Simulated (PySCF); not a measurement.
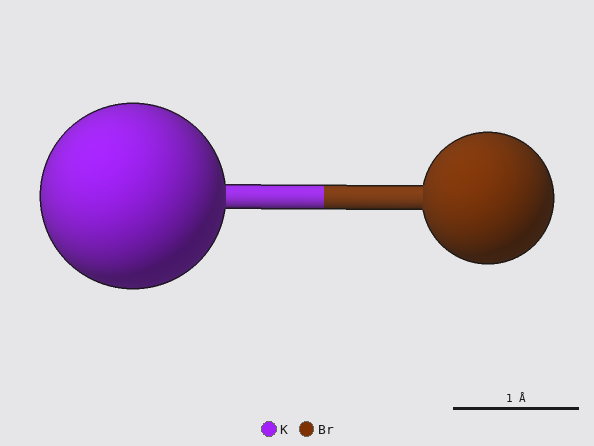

Every bond is drawn as one stick, whatever its order.

Computed geometry: PBE0-D3(BJ)/def2-SVP optimisation. No frequency run is at hand to confirm it as a minimum.

Identify the structure.

It has 2 atoms: 1 potassium and 1 bromine (KBr). SMILES: `[K][Br]`. The point group is C∞v.

The PBE0-D3(BJ)/def2-SVP geometry optimisation behind this (2 atoms in its input) took 2.2 s (wall time) on one thread of Arm Neoverse V1, with a peak memory of 0.25 GiB. The host was shared with other jobs, which can slow a run.
